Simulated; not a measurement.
# CH7NSSi: the cost of one run

Program: an electronic-structure code. Level of theory: UKS LDA/6-31G*. These are calculated values, not measurements.

## 1. The starting structure

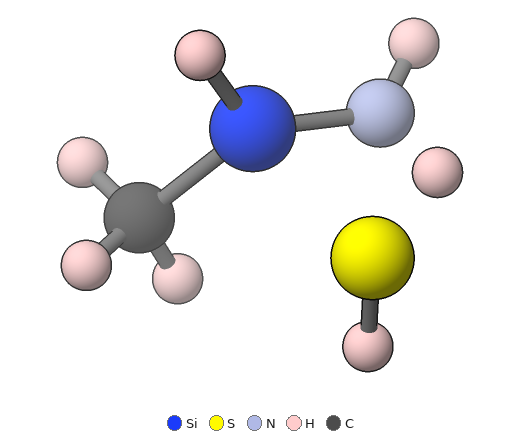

The starting structure, seen from a chosen angle (silicon blue, sulfur yellow, nitrogen light blue, hydrogen pink, carbon dark grey).

Structure file:

```xyz
11

Si    0.6791    0.1032    0.2216
S     0.3572   -0.9704   -2.0392
N     0.3688    1.4730   -0.6923
H     0.3758    0.8168   -1.8575
H     1.9725   -0.4655    0.5960
C    -0.6744   -0.5088    1.3969
H    -0.9671   -0.9620   -1.9697
H     0.7459    2.4013   -0.5978
H    -0.6943   -1.5934    1.4690
H    -0.5059   -0.1182    2.3971
H    -1.6578   -0.1759    1.0760
```

## 2. A restrained relaxation towards end A

Springs on the bonds that form and break draw the guess towards this end; the thresholds are loose.

Input file input.yaml:

```yaml
crystal:
  periodic: [false, false, false]
  atoms:
    - { symbol: Si, position_ang: [0.6791, 0.1032, 0.2216] }
    - { symbol: S, position_ang: [0.3572, -0.9704, -2.0392] }
    - { symbol: "N", position_ang: [0.3688, 1.473, -0.6923] }
    - { symbol: H, position_ang: [0.3758, 0.8168, -1.8575] }
    - { symbol: H, position_ang: [1.9725, -0.4655, 0.596] }
    - { symbol: C, position_ang: [-0.6744, -0.5088, 1.3969] }
    - { symbol: H, position_ang: [-0.9671, -0.962, -1.9697] }
    - { symbol: H, position_ang: [0.7459, 2.4013, -0.5978] }
    - { symbol: H, position_ang: [-0.6943, -1.5934, 1.469] }
    - { symbol: H, position_ang: [-0.5059, -0.1182, 2.3971] }
    - { symbol: H, position_ang: [-1.6578, -0.1759, 1.076] }
magnetization:
  spin_polarized: true
basis:
  gaussian: { orbitals: "6-31G*" }
hamiltonian:
  xc: lda
relax:
  f_tol: 0.15
  max_steps: 25
  restrain:
    - { distance: [3, 1], at: 2.66, k: 30.0 }
    - { distance: [0, 1], at: 2.16, k: 30.0 }
    - { distance: [3, 2], at: 1.02, k: 30.0 }
```

Run with:

```
> dft run input.yaml --threads 2 --pin off --max-ram 3072MiB --backend cpu --events-out ev --progress --plain --runs-dir out
```

What time and memory should one allow on 2 threads of Arm Neoverse V1, shared host?

About 14 s, with a peak of 0.16 GiB.
